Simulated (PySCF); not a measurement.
# Run report: GaH, frequency calculation

- system: GaH
- method: RKS PBE0-D4/def2-TZVP, density fitting (PySCF 2.14.0)

The geometry comes from this level: PBE0-D4/def2-TZVP.

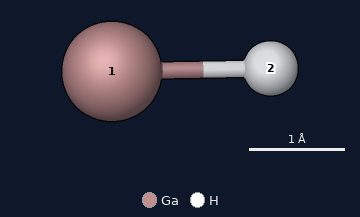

Figure 1. The structure as given in the input (ball-and-stick view, seen at a tilt; atoms are numbered from 1 in the order of the input). Sticks mark near contacts.

## Input file
```python
import json, numpy as np
from pyscf import gto, scf, dft, mp, cc
EV, BOHR = 27.211386245988, 0.529177210903
mol = gto.M(atom="""
Ga -0.998891 0.456119 0.276068
H -2.473724 1.149345 0.692296
""", basis="def2-tzvp", charge=0, spin=0, max_memory=8670, verbose=0)
def mean_field(mol, dm=None):
    mf = dft.RKS(mol, xc="pbe0").density_fit()
    mf.conv_tol = 1e-9; mf.grids.level = 4
    mf.kernel(dm0=dm)
    if not mf.converged: mf = mf.newton().run(mf.mo_coeff, mf.mo_occ)
    assert mf.converged
    return mf
def d4(mol):
    from pyscf.dispersion.dftd4 import DFTD4Dispersion
    real = gto.M(atom=[(mol.atom_pure_symbol(i), mol.atom_coord(i)) for i in range(2)], unit='B', charge=mol.charge, spin=None, basis='def2-svp', verbose=0)
    r = DFTD4Dispersion(real, xc="pbe0", atm=True).get_dispersion(grad=True); return r["energy"], r["gradient"]
def energy_and_gradient(mol, dm=None):
    mf = mean_field(mol, dm); e, g = d4(mol)
    return mf, (mf.e_tot + e) * EV, (mf.nuc_grad_method().kernel()[:2] + g) * EV / BOHR
out = {}
from pyscf.hessian import thermo
mf = mean_field(mol); n = mol.natm; h = mf.Hessian().kernel(); x0 = mol.atom_coords()
for i in range(n):
    for a in range(3):
        g = []
        for s in (1, -1):
            x = x0.copy(); x[i, a] += s * 0.005; g.append(d4(mol.set_geom_(x, unit='B', inplace=False))[1])
        h[i, :, a, :] += (g[0] - g[1]) / 0.01
for i in range(n): h[i, i] -= h[i].sum(0)  # translational sum rule: the analytic Hessian lacks the grid's response
w = thermo.harmonic_analysis(mol, h, imaginary_freq=False)['freq_wavenumber']; r = w[w > 0] * 1.239842e-4; T = [298.15, 498.15, 698.15, 898.15]
print("Vibrations: " + " ".join(f"{a:.2f}" for a in w) + f" cm⁻¹, zero-point energy {r.sum() / 2:.6f} eV")
A = [r.sum() / 2 + 8.617333e-5 * t * np.log(1 - np.exp(-r / 8.617333e-5 / t)).sum() for t in T]
out.update(energy=(mf.e_tot + d4(mol)[0]) * EV, converged=True, hessian=(h.transpose(0, 2, 1, 3).reshape(3 * n, -1) * EV / BOHR**2).round(5).tolist(), temperatures=T, free_energy=A)
out['s2'] = mf.spin_square()[0]; out['nelec'] = mol.nelec
print(f"Total energy {out['energy']:.6f} eV, <S^2> {out['s2']:.4f}")
json.dump(out, open("out.json", "w"), default=float)
```

Launch command:
```bash
OMP_NUM_THREADS=4 python run.py
```

## The program's output
```
Vibrations: 1597.08 cm⁻¹, zero-point energy 0.099006 eV
Total energy -52386.233877 eV, <S^2> 0.0000
```

## Summary

```csv
quantity,value
outcome,converged
total energy,−52386.2339 eV
hardware,"4 threads of Arm Neoverse V1, 23 GiB of memory available, shared host"
wall time,4.4 s (CPU time 12 s)
peak memory,0.57 GiB
```
